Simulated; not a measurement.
# DyRuC: a trial structure relaxed

The task: take a trial cell of DyRuC to zero force and stress.

Computed with an electronic-structure code (DFT PBE, scalar-relativistic, plane waves, PAW; 4f electrons in the core of a trivalent norm-conserving potential, unless a step's input says otherwise).

### Step 1. The structure to begin with

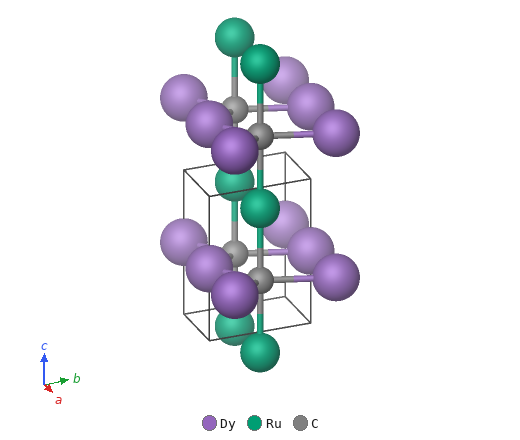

Start, viewed slightly off an axis; dysprosium purple, ruthenium teal, carbon grey. 2×1×2 cells are drawn. Atoms on the faces are drawn again on the opposite ones.

As a file:

```cif
data_structure
_symmetry_space_group_name_H-M 'P 1'
_symmetry_Int_Tables_number 1
_cell_length_a 4.0440
_cell_length_b 4.0440
_cell_length_c 4.4443
_cell_angle_alpha 90.000
_cell_angle_beta 90.000
_cell_angle_gamma 120.000
_cell_volume 62.94
loop_
_atom_site_label
_atom_site_type_symbol
_atom_site_fract_x
_atom_site_fract_y
_atom_site_fract_z
_atom_site_occupancy
Dy1 Dy 0.00000 0.00000 0.50000 1
Ru1 Ru 0.66667 0.33333 0.00000 1
C1 C 0.66667 0.33333 0.50000 1
```

A structure generator made this guess: random cell by space group and Wyckoff sites (P-6m2, No. 187). Its size is a rough estimate.

### Step 2. The guess as it stands, on a coarse mesh

File input.yaml:

```yaml
crystal:
  lattice:
    - [4.04400533, 0.0, 0.0]
    - [-2.02200267, 3.50221135, 0.0]
    - [0.0, 0.0, 4.44425273]
  atoms:
    - { symbol: Dy, position: [0.0, 0.0, 0.5] }
    - { symbol: Ru, position: [0.66666667, 0.33333333, 0.0] }
    - { symbol: C, position: [0.66666667, 0.33333333, 0.5] }
basis:
  ecutwfc: 630
kpoints:
  mp_grid: { grid: [6, 6, 4] }
hamiltonian:
  xc: pbe
  pseudopotentials:
    kind: paw
    paw: { Dy: "pseudopotentials/pbe/nc/lanthanide_3plus/Dy.nc.paw" }
scf:
  occupations: { method: gaussian, width: 0.1 }
  lower_state_search: "off"
output:
  forces: true
  stress: true
  eigenvalues: true
```

The run is started by

```bash
$ dft run input.yaml --threads 1 --pin off --max-ram 2560MiB --backend cpu --events-out ev --progress --plain --runs-dir out
```

The program printed (excerpt; [...] marks lines left out):

```text
[...]
SCF converged after 10 iterations
Free energy (F): -7308.996260 eV
[...]
E sigma→0 (E₀):  -7308.983104 eV
Entropy (-TS):   -0.026312 eV (-8.771 meV/atom)
Fermi energy:    9.840800 eV
[...]
--- Forces (eV/Å), atoms counted from 1 ---
  atom   1  Dy     0.00000000     0.00000000     0.00000000
  atom   2  Ru    -0.00000000    -0.00000000     0.00000000
  atom   3  C     -0.00000000     0.00000000     0.00000000
[...]
--- Stress (GPa, compression-positive) ---
        0.732180       0.000000       0.000000
        0.000000       0.732180       0.000000
        0.000000       0.000000     -34.483072
  P = ⅓ Tr σ = -11.0062 GPa (-110.062 kbar)
--- Band table (eV; the first three rows and the last of 21) ---
  k-point 0: bands = ["-62.1609", "-36.6515", "-32.5743", "-31.9309", "-31.9309", "-12.5083", "-12.4612", "-12.4612", "-0.5916", "6.8820", "7.6019", "7.6019", "8.7289", "8.7289", "8.8068", "9.1827", "9.1827", "11.3007", "14.6350", "14.6350"]
[...]
```

Run time: 5.5 s. Hardware: 1 thread of Intel Xeon at 2.70GHz, shared host; peak memory 0.34 GiB.

The probe gives pressure -11.0 GPa, largest force 0.00 eV/Å, gap on this mesh none (metal). A cheap, loose relaxation comes first.

(Continued in part 2 of 3.)
